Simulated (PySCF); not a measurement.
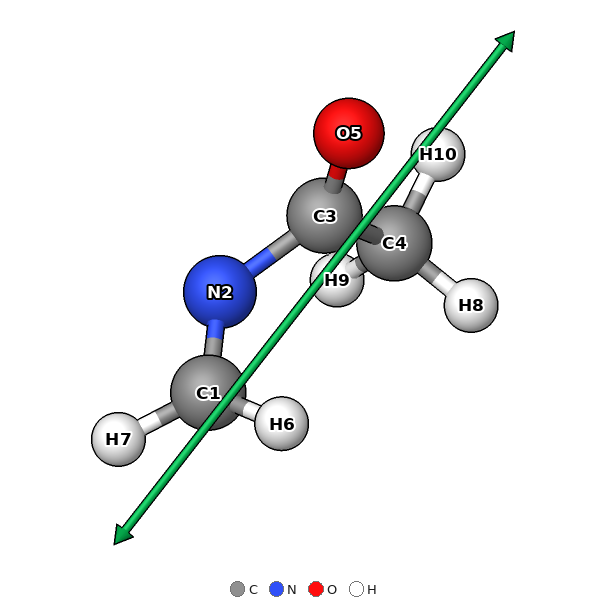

The double arrow shows the direction of the transition dipole to excited singlet state 4 (its length means nothing). Geometry: a frame of a GFN2-xTB molecular-dynamics simulation, not a minimum. Level of theory: TDDFT PBE0/def2-SVPD, vertical, gas phase, core orbitals frozen in the response (PySCF 2.14.0).

> Where does the transition lie, and how strong is it?

6.77 eV (183 nm), oscillator strength 0.084, mainly HOMO−1 → LUMO+1 (weight 0.71); transition dipole 1.80 D.

Time and hardware: the TDDFT PBE0/def2-SVPD run behind this (10 atoms in its input) needed 11 s of wall time on one thread of Arm Neoverse V1, with a peak memory of 0.58 GiB. The host was shared with other jobs.
